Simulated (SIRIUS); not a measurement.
## A series of single points on AlCl2

System: AlCl2 (3 atoms in the cell).
Method: Kohn-Sham DFT of a periodic cell, PBE, dojo-sr-pbe-0.4.1-standard, no spin polarisation (SIRIUS 7.10.0).

The 7 runs differ only in the geometry, by an even scaling of the cell at fixed fractional positions. The structure was built on a prototype by a generator; it need not be a known phase.

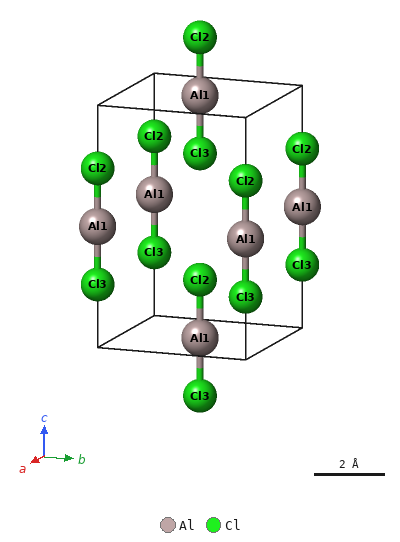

Figure 1. The structure of run 4 (ball-and-stick view of the cell 2 times as large as that of the calculation, set on its symmetry axes, seen slightly off an axis; atoms are numbered from 1 in the order of the input). An atom can appear more than once, as a periodic image.

### Input of run 4
```
{
  "control": {
    "processing_unit": "cpu",
    "verbosity": 2,
    "num_bands_to_print": 16,
    "print_forces": true,
    "print_stress": true
  },
  "parameters": {
    "electronic_structure_method": "pseudopotential",
    "xc_functionals": ["XC_GGA_X_PBE", "XC_GGA_C_PBE"],
    "gk_cutoff": 7.7,
    "pw_cutoff": 15.4,
    "ngridk": [8, 8, 8],
    "shiftk": [0, 0, 0],
    "smearing": "fermi_dirac",
    "smearing_width": 0.0018374661,
    "num_bands": 16,
    "num_mag_dims": 0,
    "num_dft_iter": 100,
    "energy_tol": 1e-08,
    "density_tol": 1e-06
  },
  "iterative_solver": {
    "type": "davidson",
    "min_tolerance": 1e-09,
    "tolerance_scale": [0.1, 0.25]
  },
  "mixer": {
    "type": "anderson",
    "beta": 0.7,
    "max_history": 8
  },
  "settings": {
    "tol_ne": 1e-10,
    "pseudo_grid_cutoff": 6.5
  },
  "unit_cell": {
    "lattice_vectors": [
      [-4.302068424517, 4.302068424517, 6.737770517207],
      [4.302068424517, -4.302068424517, 6.737770517207],
      [4.302068424517, 4.302068424517, -6.737770517207]
    ],
    "atom_coordinate_units": "lattice",
    "atom_types": ["Al", "Cl"],
    "atom_files": {
      "Cl": "Cl.json",
      "Al": "Al.json"
    },
    "atoms": {
      "Al": [
        [0.5, 0.5, 0.0]
      ],
      "Cl": [
        [0.73953611, 0.73953611, 0.0],
        [0.26046389, 0.26046389, 0.0]
      ]
    }
  }
}
```

Command:
```bash
upf_to_json Cl.upf
upf_to_json Al.upf
OMP_NUM_THREADS=1 sirius.scf --input=sirius.json --output=out.json --task=0
```

Lattice vectors (Å) and fractional positions of run 4:
```
  -2.276557    2.276557    3.565475
   2.276557   -2.276557    3.565475
   2.276557    2.276557   -3.565475
Al  0.500000  0.500000  0.000000
Cl  0.739536  0.739536  0.000000
Cl  0.260464  0.260464 -0.000000
```

Run 6 has the same physical settings and fractional positions; its lattice vectors (Å) are:
```
  -2.306515    2.306515    3.612394
   2.306515   -2.306515    3.612394
   2.306515    2.306515   -3.612394
```

### Results, with one run withheld

```tsv
run	volume per atom (Å³)	free energy per atom, from the lowest run given (meV)	pressure (GPa)
1	23.160	757.56	50.54
2	23.653	607.60	46.99
3	24.146	468.13	43.71
4	24.638	338.34	40.69
5	25.131	217.50	37.89
6	25.624	?	?
7	26.117	0.00	32.92
```

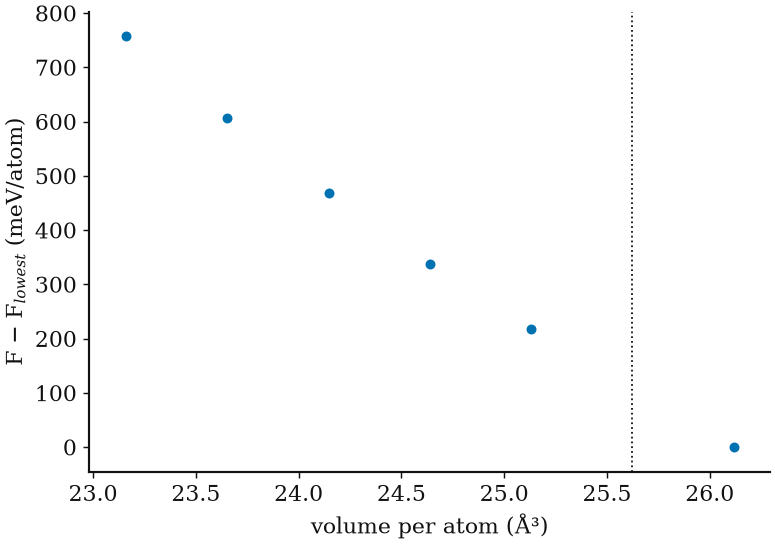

Figure 2. Free energy per atom of the runs given; the dotted line marks run 6.

Fit the runs given and predict run 6.

A cubic polynomial in V^(−2/3) (the Birch–Murnaghan form), fitted to the 6 runs given, misses them by at most 0.08 meV per atom. With x = V^(−2/3) − 0.11873 Å⁻², it reads F = 388.63 + 80756 x + 9.5931e+05 x² − 2.1744e+06 x³ (meV per atom). At run 6 it gives 104.85 meV per atom, and the run itself gives 104.92. The slope of the fit gives a pressure −dF/dV of 35.31 GPa there, and the run prints 35.31 GPa. The fit has no minimum inside this range.

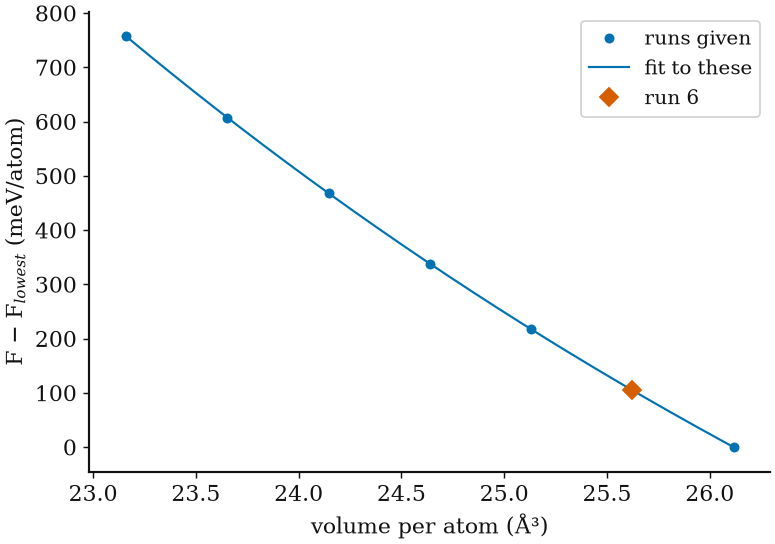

Figure 3. The fit and the withheld run.

### Some lines of the output (run 6)
```
[...]
[find] Free energy (E-TS)             :     -34.99997993 (Ha),     -69.99995985 (Ry)
[find] Efermi                         :       0.20736989
[find] Total energy                   :     -34.99944170 (Ha),     -69.99888340 (Ry)
[find] Free energy (E-TS)             :     -34.99998018 (Ha),     -69.99996036 (Ry)
[find] Efermi                         :       0.20736507
[find] Total energy                   :     -34.99944177 (Ha),     -69.99888353 (Ry)
[find] Free energy (E-TS)             :     -34.99998025 (Ha),     -69.99996050 (Ry)
[find] Efermi                         :       0.20736366
[find] Total energy                   :     -34.99944179 (Ha),     -69.99888358 (Ry)
[find] Free energy (E-TS)             :     -34.99998027 (Ha),     -69.99996054 (Ry)
[find] Efermi                         :       0.20736365
[find] Total energy                   :     -34.99944179 (Ha),     -69.99888359 (Ry)
[find] Free energy (E-TS)             :     -34.99998027 (Ha),     -69.99996055 (Ry)
[find] Efermi                         :       0.20736359
```

Notes: The cell holds an odd number of electrons but the run has no spin polarisation, so a band is left half filled.

Cost: 7 timed runs behind this (PBE single point; inputs of 3 atoms) needed 77 s to 1.7 min of wall time each (median 98 s), on one thread of Arm Neoverse V1 or Arm Neoverse V2. The hosts were shared, so the times are rough.
